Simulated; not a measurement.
**Run report: GeHCl3, molecular dynamics (part 1 of 3)**

- system: GeHCl3
- method: RHF/def2-SVP

It belongs to a series of runs on one base structure; here: dynamics from the highest image of the converged band. Figures and captions count atoms from 1; the log counts them from 0 in places.

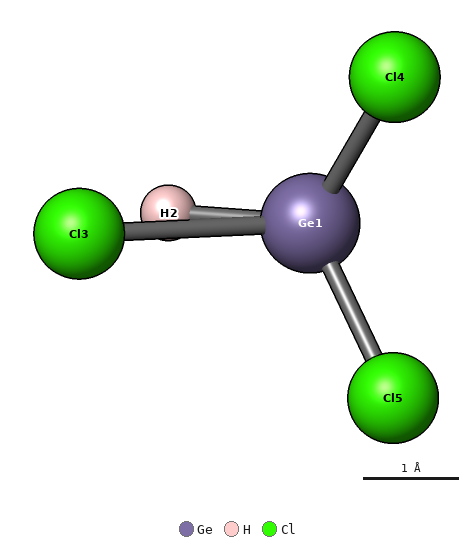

Figure 1. The input geometry (ball-and-stick view, seen at a tilt; atoms are numbered from 1 in the order of the input). Sticks mark near contacts. Bond lengths as drawn: Cl–Ge 2.14 to 2.55 Å and Ge–H 1.62 Å.

**Results in brief**

| quantity | value |
| --- | --- |
| outcome | finished |
| mean temperature over the second half | 4036 K |
| trajectory | 200 steps, 100 fs |
| ensemble | nve |
| temperature in the input | 100.0 K |
| time step | 0.5 fs |
| potential energy (last step) | −93983.0301 eV |
| mean-field energy (last step) | −93983.0301 eV |
| largest force (length of the vector) (last step) | 4.226 eV/Å |
| hardware | 1 thread of Arm Neoverse V1, 24 GiB of memory available, shared host |
| wall time | 6.9 min |
| peak memory | 0.19 GiB |

**Notes**

So short a trajectory is not equilibrated.

**The input**
```yaml
crystal:
  periodic: [false, false, false]
  atoms:
    - { symbol: Ge, position_ang: [-0.341078, 0.0, 0.373312] }
    - { symbol: H, position_ang: [0.848464, -1.0e-06, 1.479067] }
    - { symbol: Cl, position_ang: [2.210221, -1.0e-06, 0.458514] }
    - { symbol: Cl, position_ang: [-0.858906, 1.711417, -0.801548] }
    - { symbol: Cl, position_ang: [-0.858903, -1.711415, -0.801547] }
basis:
  gaussian: { orbitals: def2-SVP }
hamiltonian:
  xc: hf
md:
  timestep: 0.5
  n_steps: 200
  ensemble: nve
  temperature: 100.0
  initial_velocities: maxwell_boltzmann
  seed: 2847
```

Launched with:
```bash
dft run input.yaml --threads 1 --pin off --max-ram 2048MiB --backend cpu --events-out ev --progress --plain --runs-dir out
```

**Log**
```
Engine: dft, aarch64-unknown-linux-gnu
Functional definition: HF
  exchange = exact_x
  correlation = 0
902 factors; integrals over basis functions are off by at most 3.1e-4 eV
mean field evaluation 1: about -93980.0718 eV, gradient 2.3e1 eV
mean field evaluation 2: about -93980.0986 eV, gradient 2.3e1 eV
mean field evaluation 4: about -93981.8131 eV, gradient 1.9e0 eV
mean field evaluation 8: about -93981.8353 eV, gradient 1.1e-3 eV
mean field -93981.83525898 eV, -3453.7687425914 hartree, gradient 1.5e-5 eV, S^2 0.000000; 0 other end points of the search recorded, 0 dependent functions left out
the calculation of the forces begins
reference -93981.83525898 eV, -3453.7687425914 hartree; 42, 42 occupied and 49, 49 virtual orbitals, 902 factors
md step     0: t =     0.00 fs  T =   100.0 K  F+E_penalty+E_count = -93981.83525898 eV  E_kin = 0.038778 eV  conserved = -93981.79648098 eV  (37 SCF iters)
these checks for a lower state are left out or cut short: starts, cluster_reference, orbital_swaps, neighbouring_geometries, increment
902 factors; integrals over basis functions are off by at most 3.1e-4 eV
mean field evaluation 16: about -93981.8352 eV, gradient 8.2e-4 eV
mean field -93981.83516703 eV, -3453.7687392123 hartree, gradient 2.3e-5 eV, S^2 0.000000; 0 other end points of the search recorded, 0 dependent functions left out
the calculation of the forces begins
reference -93981.83516703 eV, -3453.7687392123 hartree; 42, 42 occupied and 49, 49 virtual orbitals, 902 factors
md step     1: t =     0.50 fs  T =    99.8 K  F+E_penalty+E_count = -93981.83516703 eV  E_kin = 0.038687 eV  conserved = -93981.79647992 eV  (30 SCF iters)
[... from here on the SCF iterations and repeated set-up lines of each step are left out, up to the last step ...]
md step     2: t =     1.00 fs  T =    99.3 K  F+E_penalty+E_count = -93981.83498189 eV  E_kin = 0.038504 eV  conserved = -93981.79647767 eV  (30 SCF iters)
md step     3: t =     1.50 fs  T =    98.7 K  F+E_penalty+E_count = -93981.83473918 eV  E_kin = 0.038265 eV  conserved = -93981.79647434 eV  (30 SCF iters)
md step     4: t =     2.00 fs  T =    98.0 K  F+E_penalty+E_count = -93981.83449177 eV  E_kin = 0.038022 eV  conserved = -93981.79647006 eV  (30 SCF iters)
md step     5: t =     2.50 fs  T =    97.6 K  F+E_penalty+E_count = -93981.83430772 eV  E_kin = 0.037843 eV  conserved = -93981.79646495 eV  (30 SCF iters)
md step     6: t =     3.00 fs  T =    97.5 K  F+E_penalty+E_count = -93981.83426855 eV  E_kin = 0.037809 eV  conserved = -93981.79645907 eV  (30 SCF iters)
md step     7: t =     3.50 fs  T =    98.0 K  F+E_penalty+E_count = -93981.83446845 eV  E_kin = 0.038016 eV  conserved = -93981.79645233 eV  (31 SCF iters)
md step     8: t =     4.00 fs  T =    99.5 K  F+E_penalty+E_count = -93981.83501560 eV  E_kin = 0.038571 eV  conserved = -93981.79644447 eV  (30 SCF iters)
md step     9: t =     4.50 fs  T =   102.1 K  F+E_penalty+E_count = -93981.83603637 eV  E_kin = 0.039601 eV  conserved = -93981.79643498 eV  (30 SCF iters)
md step    10: t =     5.00 fs  T =   106.4 K  F+E_penalty+E_count = -93981.83768351 eV  E_kin = 0.041260 eV  conserved = -93981.79642303 eV  (30 SCF iters)
md step    11: t =     5.50 fs  T =   112.8 K  F+E_penalty+E_count = -93981.84014985 eV  E_kin = 0.043742 eV  conserved = -93981.79640779 eV  (30 SCF iters)
md step    12: t =     6.00 fs  T =   122.0 K  F+E_penalty+E_count = -93981.84368591 eV  E_kin = 0.047299 eV  conserved = -93981.79638676 eV  (29 SCF iters)
md step    13: t =     6.50 fs  T =   134.8 K  F+E_penalty+E_count = -93981.84862902 eV  E_kin = 0.052271 eV  conserved = -93981.79635844 eV  (29 SCF iters)
md step    14: t =     7.00 fs  T =   152.4 K  F+E_penalty+E_count = -93981.85543500 eV  E_kin = 0.059115 eV  conserved = -93981.79632002 eV  (30 SCF iters)
md step    15: t =     7.50 fs  T =   176.5 K  F+E_penalty+E_count = -93981.86472175 eV  E_kin = 0.068453 eV  conserved = -93981.79626863 eV  (38 SCF iters)
md step    16: t =     8.00 fs  T =   209.2 K  F+E_penalty+E_count = -93981.87731774 eV  E_kin = 0.081117 eV  conserved = -93981.79620095 eV  (37 SCF iters)
md step    17: t =     8.50 fs  T =   253.2 K  F+E_penalty+E_count = -93981.89431465 eV  E_kin = 0.098200 eV  conserved = -93981.79611485 eV  (37 SCF iters)
md step    18: t =     9.00 fs  T =   312.3 K  F+E_penalty+E_count = -93981.91710934 eV  E_kin = 0.121099 eV  conserved = -93981.79601076 eV  (36 SCF iters)
md step    19: t =     9.50 fs  T =   390.7 K  F+E_penalty+E_count = -93981.94740972 eV  E_kin = 0.151514 eV  conserved = -93981.79589553 eV  (36 SCF iters)
md step    20: t =    10.00 fs  T =   493.5 K  F+E_penalty+E_count = -93981.98714979 eV  E_kin = 0.191360 eV  conserved = -93981.79578968 eV  (36 SCF iters)
md step    21: t =    10.50 fs  T =   625.3 K  F+E_penalty+E_count = -93982.03821399 eV  E_kin = 0.242476 eV  conserved = -93981.79573751 eV  (35 SCF iters)
md step    22: t =    11.00 fs  T =   789.1 K  F+E_penalty+E_count = -93982.10181904 eV  E_kin = 0.305998 eV  conserved = -93981.79582108 eV  (36 SCF iters)
md step    23: t =    11.50 fs  T =   983.0 K  F+E_penalty+E_count = -93982.17736859 eV  E_kin = 0.381200 eV  conserved = -93981.79616847 eV  (36 SCF iters)
md step    24: t =    12.00 fs  T =  1196.0 K  F+E_penalty+E_count = -93982.26070343 eV  E_kin = 0.463774 eV  conserved = -93981.79692926 eV  (35 SCF iters)
md step    25: t =    12.50 fs  T =  1402.8 K  F+E_penalty+E_count = -93982.34214909 eV  E_kin = 0.543970 eV  conserved = -93981.79817868 eV  (34 SCF iters)
md step    26: t =    13.00 fs  T =  1563.1 K  F+E_penalty+E_count = -93982.40583651 eV  E_kin = 0.606125 eV  conserved = -93981.79971184 eV  (35 SCF iters)
md step    27: t =    13.50 fs  T =  1630.9 K  F+E_penalty+E_count = -93982.43324730 eV  E_kin = 0.632445 eV  conserved = -93981.80080200 eV  (34 SCF iters)
md step    28: t =    14.00 fs  T =  1582.8 K  F+E_penalty+E_count = -93982.41404884 eV  E_kin = 0.613767 eV  conserved = -93981.80028165 eV  (34 SCF iters)
md step    29: t =    14.50 fs  T =  1456.0 K  F+E_penalty+E_count = -93982.36211195 eV  E_kin = 0.564623 eV  conserved = -93981.79748902 eV  (34 SCF iters)
md step    30: t =    15.00 fs  T =  1363.7 K  F+E_penalty+E_count = -93982.32258514 eV  E_kin = 0.528800 eV  conserved = -93981.79378557 eV  (34 SCF iters)
md step    31: t =    15.50 fs  T =  1439.0 K  F+E_penalty+E_count = -93982.35035314 eV  E_kin = 0.558017 eV  conserved = -93981.79233659 eV  (35 SCF iters)
md step    32: t =    16.00 fs  T =  1730.6 K  F+E_penalty+E_count = -93982.46588776 eV  E_kin = 0.671089 eV  conserved = -93981.79479921 eV  (35 SCF iters)
md step    33: t =    16.50 fs  T =  2151.0 K  F+E_penalty+E_count = -93982.63325224 eV  E_kin = 0.834096 eV  conserved = -93981.79915667 eV  (35 SCF iters)
md step    34: t =    17.00 fs  T =  2541.6 K  F+E_penalty+E_count = -93982.78784523 eV  E_kin = 0.985590 eV  conserved = -93981.80225511 eV  (34 SCF iters)
md step    35: t =    17.50 fs  T =  2780.4 K  F+E_penalty+E_count = -93982.88106616 eV  E_kin = 1.078180 eV  conserved = -93981.80288663 eV  (34 SCF iters)
md step    36: t =    18.00 fs  T =  2831.5 K  F+E_penalty+E_count = -93982.89974325 eV  E_kin = 1.098000 eV  conserved = -93981.80174312 eV  (34 SCF iters)
md step    37: t =    18.50 fs  T =  2728.7 K  F+E_penalty+E_count = -93982.85810380 eV  E_kin = 1.058151 eV  conserved = -93981.79995309 eV  (34 SCF iters)
md step    38: t =    19.00 fs  T =  2536.1 K  F+E_penalty+E_count = -93982.78171332 eV  E_kin = 0.983455 eV  conserved = -93981.79825827 eV  (35 SCF iters)
md step    39: t =    19.50 fs  T =  2318.5 K  F+E_penalty+E_count = -93982.69600085 eV  E_kin = 0.899049 eV  conserved = -93981.79695154 eV  (35 SCF iters)
md step    40: t =    20.00 fs  T =  2127.9 K  F+E_penalty+E_count = -93982.62122561 eV  E_kin = 0.825161 eV  conserved = -93981.79606480 eV  (35 SCF iters)
md step    41: t =    20.50 fs  T =  2001.0 K  F+E_penalty+E_count = -93982.57149733 eV  E_kin = 0.775964 eV  conserved = -93981.79553367 eV  (35 SCF iters)
md step    42: t =    21.00 fs  T =  1960.3 K  F+E_penalty+E_count = -93982.55545596 eV  E_kin = 0.760171 eV  conserved = -93981.79528472 eV  (35 SCF iters)
md step    43: t =    21.50 fs  T =  2016.5 K  F+E_penalty+E_count = -93982.57722829 eV  E_kin = 0.781956 eV  conserved = -93981.79527270 eV  (35 SCF iters)
md step    44: t =    22.00 fs  T =  2170.2 K  F+E_penalty+E_count = -93982.63704245 eV  E_kin = 0.841550 eV  conserved = -93981.79549290 eV  (35 SCF iters)
md step    45: t =    22.50 fs  T =  2411.9 K  F+E_penalty+E_count = -93982.73128456 eV  E_kin = 0.935303 eV  conserved = -93981.79598172 eV  (35 SCF iters)
md step    46: t =    23.00 fs  T =  2721.1 K  F+E_penalty+E_count = -93982.85198710 eV  E_kin = 1.055182 eV  conserved = -93981.79680530 eV  (35 SCF iters)
md step    47: t =    23.50 fs  T =  3063.4 K  F+E_penalty+E_count = -93982.98594366 eV  E_kin = 1.187920 eV  conserved = -93981.79802373 eV  (35 SCF iters)
md step    48: t =    24.00 fs  T =  3389.6 K  F+E_penalty+E_count = -93983.11404140 eV  E_kin = 1.314436 eV  conserved = -93981.79960566 eV  (35 SCF iters)
md step    49: t =    24.50 fs  T =  3638.3 K  F+E_penalty+E_count = -93983.21214549 eV  E_kin = 1.410874 eV  conserved = -93981.80127127 eV  (35 SCF iters)
md step    50: t =    25.00 fs  T =  3748.3 K  F+E_penalty+E_count = -93983.25581639 eV  E_kin = 1.453500 eV  conserved = -93981.80231644 eV  (35 SCF iters)
md step    51: t =    25.50 fs  T =  3686.1 K  F+E_penalty+E_count = -93983.23108325 eV  E_kin = 1.429401 eV  conserved = -93981.80168244 eV  (34 SCF iters)
md step    52: t =    26.00 fs  T =  3483.1 K  F+E_penalty+E_count = -93983.14943050 eV  E_kin = 1.350693 eV  conserved = -93981.79873725 eV  (35 SCF iters)
md step    53: t =    26.50 fs  T =  3250.7 K  F+E_penalty+E_count = -93983.05518224 eV  E_kin = 1.260548 eV  conserved = -93981.79463424 eV  (35 SCF iters)
md step    54: t =    27.00 fs  T =  3133.3 K  F+E_penalty+E_count = -93983.00738343 eV  E_kin = 1.215028 eV  conserved = -93981.79235512 eV  (35 SCF iters)
md step    55: t =    27.50 fs  T =  3208.8 K  F+E_penalty+E_count = -93983.03816279 eV  E_kin = 1.244293 eV  conserved = -93981.79386964 eV  (28 SCF iters)
md step    56: t =    28.00 fs  T =  3425.7 K  F+E_penalty+E_count = -93983.12613183 eV  E_kin = 1.328415 eV  conserved = -93981.79771652 eV  (29 SCF iters)
md step    57: t =    28.50 fs  T =  3649.1 K  F+E_penalty+E_count = -93983.21590668 eV  E_kin = 1.415049 eV  conserved = -93981.80085799 eV  (29 SCF iters)
md step    58: t =    29.00 fs  T =  3760.8 K  F+E_penalty+E_count = -93983.26015900 eV  E_kin = 1.458366 eV  conserved = -93981.80179305 eV  (29 SCF iters)
md step    59: t =    29.50 fs  T =  3717.6 K  F+E_penalty+E_count = -93983.24254431 eV  E_kin = 1.441599 eV  conserved = -93981.80094510 eV  (29 SCF iters)
md step    60: t =    30.00 fs  T =  3543.8 K  F+E_penalty+E_count = -93983.17357099 eV  E_kin = 1.374213 eV  conserved = -93981.79935755 eV  (29 SCF iters)
md step    61: t =    30.50 fs  T =  3296.5 K  F+E_penalty+E_count = -93983.07608894 eV  E_kin = 1.278300 eV  conserved = -93981.79778861 eV  (30 SCF iters)
md step    62: t =    31.00 fs  T =  3035.8 K  F+E_penalty+E_count = -93982.97378724 eV  E_kin = 1.177222 eV  conserved = -93981.79656491 eV  (30 SCF iters)
md step    63: t =    31.50 fs  T =  2810.9 K  F+E_penalty+E_count = -93982.88575232 eV  E_kin = 1.090011 eV  conserved = -93981.79574105 eV  (30 SCF iters)
md step    64: t =    32.00 fs  T =  2655.9 K  F+E_penalty+E_count = -93982.82518448 eV  E_kin = 1.029923 eV  conserved = -93981.79526127 eV  (30 SCF iters)
md step    65: t =    32.50 fs  T =  2591.3 K  F+E_penalty+E_count = -93982.79992170 eV  E_kin = 1.004861 eV  conserved = -93981.79506072 eV  (30 SCF iters)
md step    66: t =    33.00 fs  T =  2625.6 K  F+E_penalty+E_count = -93982.81327709 eV  E_kin = 1.018173 eV  conserved = -93981.79510456 eV  (30 SCF iters)
md step    67: t =    33.50 fs  T =  2757.0 K  F+E_penalty+E_count = -93982.86451489 eV  E_kin = 1.069113 eV  conserved = -93981.79540193 eV  (30 SCF iters)
md step    68: t =    34.00 fs  T =  2972.6 K  F+E_penalty+E_count = -93982.94872294 eV  E_kin = 1.152717 eV  conserved = -93981.79600609 eV  (30 SCF iters)
md step    69: t =    34.50 fs  T =  3246.9 K  F+E_penalty+E_count = -93983.05609822 eV  E_kin = 1.259101 eV  conserved = -93981.79699683 eV  (30 SCF iters)
md step    70: t =    35.00 fs  T =  3539.5 K  F+E_penalty+E_count = -93983.17095861 eV  E_kin = 1.372535 eV  conserved = -93981.79842404 eV  (29 SCF iters)
md step    71: t =    35.50 fs  T =  3793.9 K  F+E_penalty+E_count = -93983.27137880 eV  E_kin = 1.471188 eV  conserved = -93981.80019101 eV  (29 SCF iters)
md step    72: t =    36.00 fs  T =  3944.1 K  F+E_penalty+E_count = -93983.33130844 eV  E_kin = 1.529461 eV  conserved = -93981.80184698 eV  (28 SCF iters)
md step    73: t =    36.50 fs  T =  3934.2 K  F+E_penalty+E_count = -93983.32802856 eV  E_kin = 1.525596 eV  conserved = -93981.80243261 eV  (29 SCF iters)
md step    74: t =    37.00 fs  T =  3754.1 K  F+E_penalty+E_count = -93983.25656979 eV  E_kin = 1.455778 eV  conserved = -93981.80079154 eV  (29 SCF iters)
md step    75: t =    37.50 fs  T =  3477.7 K  F+E_penalty+E_count = -93983.14539705 eV  E_kin = 1.348577 eV  conserved = -93981.79682027 eV  (29 SCF iters)
md step    76: t =    38.00 fs  T =  3255.5 K  F+E_penalty+E_count = -93983.05523543 eV  E_kin = 1.262430 eV  conserved = -93981.79280549 eV  (30 SCF iters)
md step    77: t =    38.50 fs  T =  3230.3 K  F+E_penalty+E_count = -93983.04478717 eV  E_kin = 1.252660 eV  conserved = -93981.79212687 eV  (30 SCF iters)
md step    78: t =    39.00 fs  T =  3425.7 K  F+E_penalty+E_count = -93983.12383372 eV  E_kin = 1.328420 eV  conserved = -93981.79541394 eV  (30 SCF iters)
md step    79: t =    39.50 fs  T =  3726.2 K  F+E_penalty+E_count = -93983.24467123 eV  E_kin = 1.444943 eV  conserved = -93981.79972804 eV  (30 SCF iters)
md step    80: t =    40.00 fs  T =  3972.0 K  F+E_penalty+E_count = -93983.34240800 eV  E_kin = 1.540267 eV  conserved = -93981.80214091 eV  (30 SCF iters)
md step    81: t =    40.50 fs  T =  4062.5 K  F+E_penalty+E_count = -93983.37745967 eV  E_kin = 1.575345 eV  conserved = -93981.80211454 eV  (30 SCF iters)
md step    82: t =    41.00 fs  T =  3985.2 K  F+E_penalty+E_count = -93983.34602849 eV  E_kin = 1.545370 eV  conserved = -93981.80065881 eV  (30 SCF iters)
md step    83: t =    41.50 fs  T =  3786.5 K  F+E_penalty+E_count = -93983.26718301 eV  E_kin = 1.468324 eV  conserved = -93981.79885910 eV  (30 SCF iters)
md step    84: t =    42.00 fs  T =  3532.0 K  F+E_penalty+E_count = -93983.16696541 eV  E_kin = 1.369655 eV  conserved = -93981.79731070 eV  (30 SCF iters)
md step    85: t =    42.50 fs  T =  3281.9 K  F+E_penalty+E_count = -93983.06885366 eV  E_kin = 1.272660 eV  conserved = -93981.79619388 eV  (30 SCF iters)
md step    86: t =    43.00 fs  T =  3081.3 K  F+E_penalty+E_count = -93982.99034785 eV  E_kin = 1.194861 eV  conserved = -93981.79548638 eV  (31 SCF iters)
```
